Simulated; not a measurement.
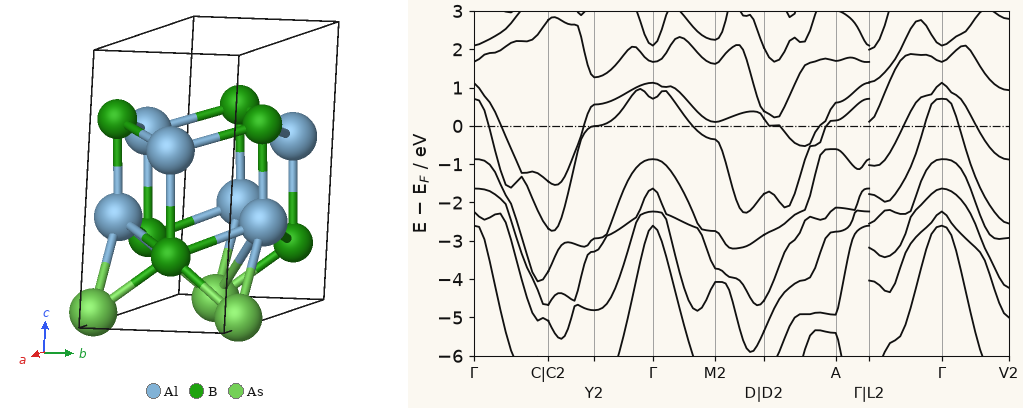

Band structure, beside the structure. Energies are counted from the Fermi level.

Calculation on Al2B2As, space group Cm (No. 8), 5 atoms in the cell.

DFT PBE, scalar-relativistic, plane waves, PAW, no spin polarisation, 12×12×6 k mesh, Gaussian smearing of 0.1 eV.

Metal, semiconductor or insulator?

A metal: 2 bands cross the Fermi level along this path.

Which levels at M2 lie nearest to the Fermi level?

At M2 the nearest levels lie 0.35 eV below and 0.10 eV above the Fermi level.

The structure is an invented one, so it need not be a known or stable phase.

The PBE single point behind this took 2.8 min (wall time) on one thread of Intel Xeon Platinum 8488C (Sapphire Rapids). Shared host; development build.
